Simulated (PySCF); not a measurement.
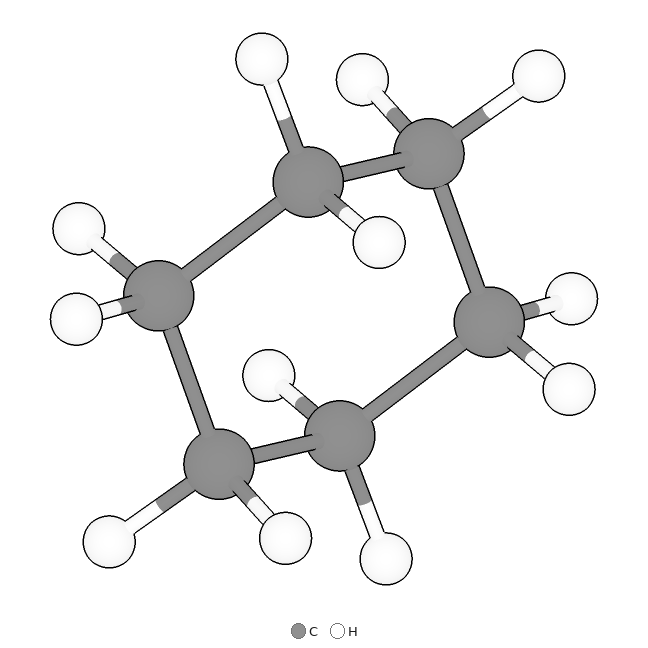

The picture comes from a calculation with PySCF.

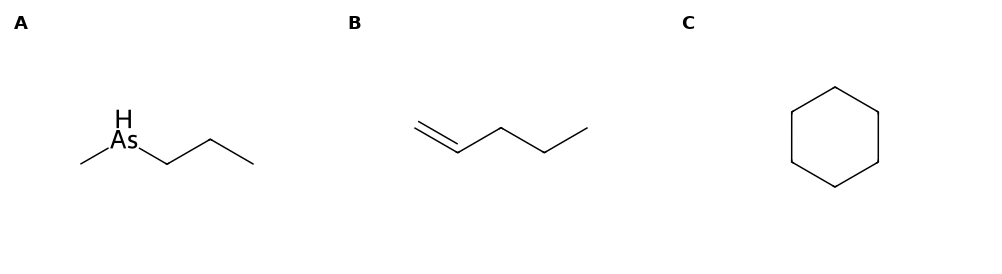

Question: Which structural formula matches the 3D model?

Answer: C, `C1CCCCC1`.

Run times: 3 timed runs behind this (inputs of 15 to 18 atoms) took 23 to 99 s of wall time each, on one thread of Arm Neoverse N1 or Arm Neoverse V1. The hosts were shared, so the times are rough.
